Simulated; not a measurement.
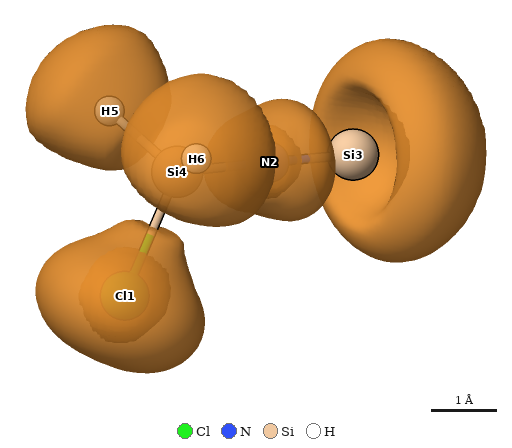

Figure 1: ClH₂NSi₂ (SMILES [Si]=N[SiH2]Cl). Isosurface of the electron localisation function at 0.75 (orange), seen at a tilt. Core shells and regions of very low density are left out.

Geometry: B3LYP/6-31G*.

Theory: isolated molecule in a Gaussian basis; Kohn-Sham density functional theory, functional PBE0.

```yaml
atoms:
  - { symbol: Cl, position_ang: [-0.0171, 0.9482, -0.8244] }
  - { symbol: N, position_ang: [-2.1134, -0.9420, -2.1846] }
  - { symbol: Si, position_ang: [-3.3873, -0.8872, -3.1133] }
  - { symbol: Si, position_ang: [-0.7338, -0.9801, -1.1806] }
  - { symbol: H, position_ang: [0.3735, -1.7261, -1.8229] }
  - { symbol: H, position_ang: [-1.0540, -1.5591, 0.1450] }
```

Q: Describe the localisation domains.

A: At this value the surface marks out two regions around hydrogen nuclei, one region on Cl in which the atom's valence shell and bonds are merged, one region on N in which the atom's valence shell and bonds are merged and one lobe on Si, pointing away from the bonds (lone pairs).

Values along some short contacts:
Si–N (1.58 Å): the ELF peaks at about 0.85 between the atoms; a polar covalent bond. Si–Cl (2.09 Å): the ELF peaks at about 0.90 between the atoms; a polar covalent bond.

The run behind this (6 atoms in its input) needed 12 s (wall time) on one thread of Arm Neoverse V1. Launch command: `dft run input.yaml --threads 1 --pin off --max-ram 2610MiB --events-out events.jsonl --progress --plain --runs-dir runs`. The host was shared, so the time is rough. The program was a development build.
